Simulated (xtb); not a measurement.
**GFN2-xTB run of CH3ClO2 (SMILES OC(O)Cl)**

Aim: the energy change on altering one bond length of CH3ClO2 at GFN2-xTB, from 2 runs. 

Program for the calculation: xtb 6.7.1.

4 further runs of the same task are left out: 4 set aside as unsound or not needed.

### Step 1. The molecule

CH3ClO2: 7 atoms, total charge 0, spin state singlet. SMILES: `OC(O)Cl`. Geometry: optimised at GFN2-xTB. This is one conformer, not always the lowest.

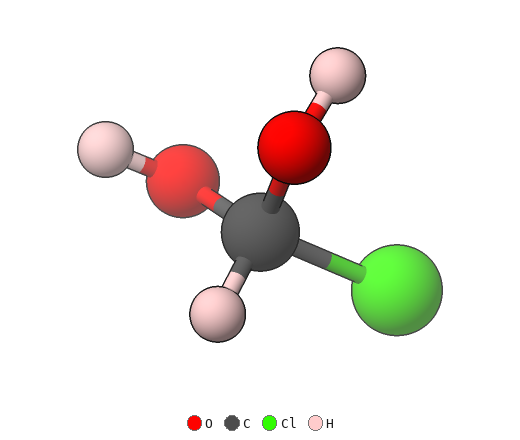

The structure, seen from a chosen angle (oxygen red, carbon dark grey, chlorine green, hydrogen pink).

### Step 2. Energy and gradient at GFN2-xTB

geom.xyz reads:

```xyz
7

O     -0.69166     0.58453    -0.80392
C     -0.19161    -0.12890     0.26660
O      1.16037    -0.03993     0.40387
Cl    -0.70747    -1.82436    -0.03090
H     -0.47594     1.52030    -0.70748
H     -0.63239     0.17239     1.22697
H      1.59990    -0.35204    -0.40084
```

Launch:

```bash
xtb geom.xyz --json --gfn2 --chrg 0 --grad > out.txt 2> xtb.err
```

What it wrote:

```text
* xtb version 6.7.1
[...]
          :  # basis functions                  25          :
[...]
          :  # electrons                        26          :
[...]
          :  Hamiltonian                  GFN2-xTB          :
[...]
          :  net charge                          0          :
          :  unpaired electrons                  0          :
[...]
   *** convergence criteria satisfied after 13 iterations ***
[...]
         ::                     SUMMARY                     ::
         :::::::::::::::::::::::::::::::::::::::::::::::::::::
         :: total energy             -16.346491601518 Eh    ::
         :: gradient norm              0.000995982688 Eh/a0 ::
         :: HOMO-LUMO gap              6.934892580683 eV    ::
         ::.................................................::
         :: SCC energy               -16.416804679861 Eh    ::
         :: -> isotropic ES            0.052427530959 Eh    ::
         :: -> anisotropic ES         -0.000538475992 Eh    ::
         :: -> anisotropic XC         -0.004246069238 Eh    ::
         :: -> dispersion             -0.002958112432 Eh    ::
         :: repulsion energy           0.070313078343 Eh    ::
         :: add. restraining           0.000000000000 Eh    ::
         :: total charge               0.000000000000 e     ::
         :::::::::::::::::::::::::::::::::::::::::::::::::::::
[...]
        13        2.0000           -0.4299652             -11.6999 (HOMO)
        14                         -0.1751126              -4.7651 (LUMO)
[...]
     #   Z          covCN         q      C6AA      α(0)
     1   8 O        1.690    -0.429    21.403     6.246
     2   6 C        3.515     0.328    16.831     6.057
     3   8 O        1.669    -0.416    21.165     6.211
     4  17 Cl       0.930    -0.190   105.121    15.686
     5   1 H        0.805     0.320     0.664     1.280
     6   1 H        0.923     0.056     2.243     2.342
     7   1 H        0.805     0.331     0.634     1.250
[...]
     #   Z sym  total        # sym  WBO       # sym  WBO       # sym  WBO
 ---------------------------------------------------------------------------
     1   8 O    1.989 --     2 C    1.015     5 H    0.874
     2   6 C    3.926 --     3 O    1.055     1 O    1.015     6 H    0.949
                             4 Cl   0.903
     3   8 O    2.041 --     2 C    1.055     7 H    0.868
     4  17 Cl   1.012 --     2 C    0.903
     5   1 H    0.898 --     1 O    0.874
     6   1 H    0.997 --     2 C    0.949
     7   1 H    0.890 --     3 O    0.868
 ---------------------------------------------------------------------------
[...]
molecular dipole:
                 x           y           z       tot (Debye)
 q only:        0.430       0.850      -0.038
   full:        0.390       0.974      -0.076       2.673
molecular quadrupole (traceless):
[...]
          | TOTAL ENERGY              -16.346491601518 Eh   |
          | GRADIENT NORM               0.000995982688 Eh/α |
          | HOMO-LUMO GAP               6.934892580683 eV   |
           -------------------------------------------------
[...]
```

Standard error:

```text
normal termination of xtb
```

Wall time 0.03 s (1 thread of AMD EPYC 9R45 (Zen 5), shared host).

### Step 3. The distorted shape: energy and one-electron properties at GFN2-xTB

xtb.inp reads:

```
$chrg 0
$spin 0
$end
```

struc.sdf reads:

```

     RDKit          3D

  7  5  0  0  0  0  0  0  0  0999 V2000
   -0.9074   -0.3513   -0.9004 O   0  0  0  0  0  0  0  0  0  0  0  0
   -0.4073   -1.0647    0.1702 C   0  0  2  0  0  0  0  0  0  0  0  0
    0.9446   -0.9757    0.3074 O   0  0  0  0  0  0  0  0  0  0  0  0
   -0.9232   -2.7601   -0.1273 Cl  0  0  0  0  0  0  0  0  0  0  0  0
   -0.4759    1.5203   -0.7075 H   0  0  0  0  0 15  0  0  0  0  0  0
   -0.8481   -0.7634    1.1305 H   0  0  0  0  0  0  0  0  0  0  0  0
    1.3842   -1.2878   -0.4973 H   0  0  0  0  0  0  0  0  0  0  0  0
  2  1  1  0
  3  2  1  0
  4  2  1  0
  2  6  1  1
  7  3  1  0
M  CHG  2   1  -1   5   1
M  END
$$$$
```

Launch:

```bash
xtb struc.sdf -I xtb.inp --norestart --ceh > xtb.out 2> xtb.err
```

What it wrote:

```text
* xtb version 6.7.1
[...]
          :  # basis functions                  25          :
[...]
          :  # electrons                        26          :
[...]
          :  Hamiltonian                  GFN2-xTB          :
[...]
          :  net charge                          0          :
          :  unpaired electrons                  0          :
[...]
   *** convergence criteria satisfied after 13 iterations ***
[...]
         ::                     SUMMARY                     ::
         :::::::::::::::::::::::::::::::::::::::::::::::::::::
         :: total energy             -16.207544746685 Eh    ::
         :: gradient norm              0.087632633421 Eh/a0 ::
         :: HOMO-LUMO gap              1.336414262655 eV    ::
         ::.................................................::
         :: SCC energy               -16.261897097561 Eh    ::
         :: -> isotropic ES            0.054864198162 Eh    ::
         :: -> anisotropic ES          0.001104126929 Eh    ::
         :: -> anisotropic XC         -0.004043203917 Eh    ::
         :: -> dispersion             -0.003055741311 Eh    ::
         :: repulsion energy           0.054352350876 Eh    ::
         :: add. restraining           0.000000000000 Eh    ::
         :: total charge               0.000000000000 e     ::
         :::::::::::::::::::::::::::::::::::::::::::::::::::::
[...]
        13        2.0000           -0.4360760             -11.8662 (HOMO)
        14                         -0.3869637             -10.5298 (LUMO)
[...]
     #   Z          covCN         q      C6AA      α(0)
     1   8 O        0.885    -0.403    21.721     6.249
     2   6 C        3.515     0.333    16.768     6.046
     3   8 O        1.669    -0.415    21.127     6.205
     4  17 Cl       0.930    -0.136   103.384    15.555
     5   1 H        0.000     0.233     2.352     2.804
     6   1 H        0.923     0.058     2.222     2.331
     7   1 H        0.805     0.329     0.640     1.257
[...]
     #   Z sym  total        # sym  WBO       # sym  WBO       # sym  WBO
 ---------------------------------------------------------------------------
     1   8 O    1.974 --     2 C    1.092     5 H    0.757
     2   6 C    3.923 --     1 O    1.092     3 O    1.055     6 H    0.944
                             4 Cl   0.828
     3   8 O    2.046 --     2 C    1.055     7 H    0.870
     4  17 Cl   1.100 --     2 C    0.828     5 H    0.174
     5   1 H    0.945 --     1 O    0.757     4 Cl   0.174
     6   1 H    0.997 --     2 C    0.944
     7   1 H    0.892 --     3 O    0.870
 ---------------------------------------------------------------------------
[...]
molecular dipole:
                 x           y           z       tot (Debye)
 q only:        0.489       0.857       0.087
   full:        0.433       0.773       0.086       2.262
molecular quadrupole (traceless):
[...]
          | TOTAL ENERGY              -16.207544746685 Eh   |
          | GRADIENT NORM               0.087632633421 Eh/α |
          | HOMO-LUMO GAP               1.336414262655 eV   |
           -------------------------------------------------
[...]
```

Standard error:

```text
normal termination of xtb
```

Wall time 0.03 s (1 thread of AMD EPYC 9R45 (Zen 5), shared host).

Atomic charges (e):

| atom | Mulliken | Ceh |
| --- | --- | --- |
| O1 | -0.403 | -0.350 |
| C2 | +0.333 | +0.031 |
| O3 | -0.415 | -0.236 |
| Cl4 | -0.136 | -0.104 |
| H5 | +0.233 | +0.439 |
| H6 | +0.058 | +0.070 |
| H7 | +0.329 | +0.150 |

### Step 4. Results

At GFN2-xTB:

```
                                                         quantity         value
                                        first shape: total energy  -16.34649 Eh
                                       first shape: dipole moment        2.67 D
                                         first shape: HOMO energy     -11.70 eV
                                         first shape: LUMO energy      -4.77 eV
                                       first shape: HOMO–LUMO gap       6.93 eV
                                   first shape: dispersion energy  -7.77 kJ/mol
                            first shape: largest force on an atom    0.029 eV/Å
                      first shape: mean polarisability (D4 model)    39.1 bohr³
                                    distorted shape: total energy  -16.20754 Eh
                                   distorted shape: dipole moment        2.26 D
                                     distorted shape: HOMO energy     -11.87 eV
                                     distorted shape: LUMO energy     -10.53 eV
                                   distorted shape: HOMO–LUMO gap       1.34 eV
                               distorted shape: dispersion energy  -8.02 kJ/mol
                  distorted shape: mean polarisability (D4 model)    40.4 bohr³
energy change with the O1–H5 bond stretched from 0.965 to 1.930 Å      3.781 eV
```

**Reading.** With the O1–H5 bond stretched from 0.965 to 1.930 Å the energy rises by 3.78 eV (87 kcal/mol).
